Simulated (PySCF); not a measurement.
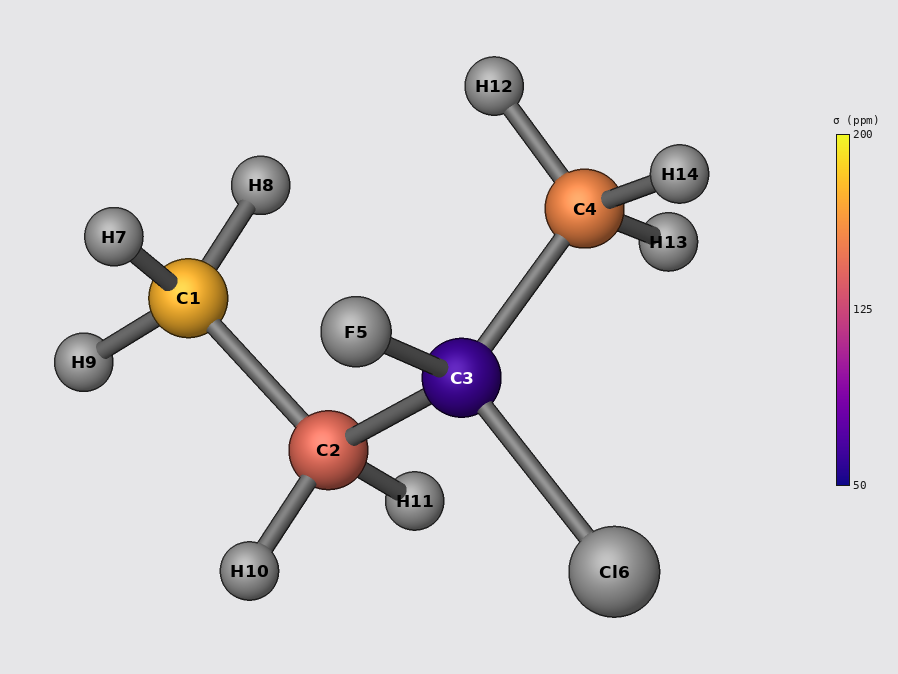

Atoms are coloured by their isotropic NMR shieldings (C only, the others grey). Geometry: an end point of a reaction path computed with GFN2-xTB. Method: GIAO PBE0/pcSseg-1 NMR shielding, non-relativistic, gas phase (PySCF 2.14.0).

Give the isotropic NMR shieldings of the C atoms atom by atom.

```tsv
atom	σ (ppm)
C1	175.8
C2	144.4
C3	64.1
C4	156.8
```

Run time: the PBE0/pcSseg-1 NMR shielding run behind this (14 atoms in its input) took 12 s (wall time) on one thread of Arm Neoverse V2, with a peak memory of 0.74 GiB. The host was shared with other jobs.
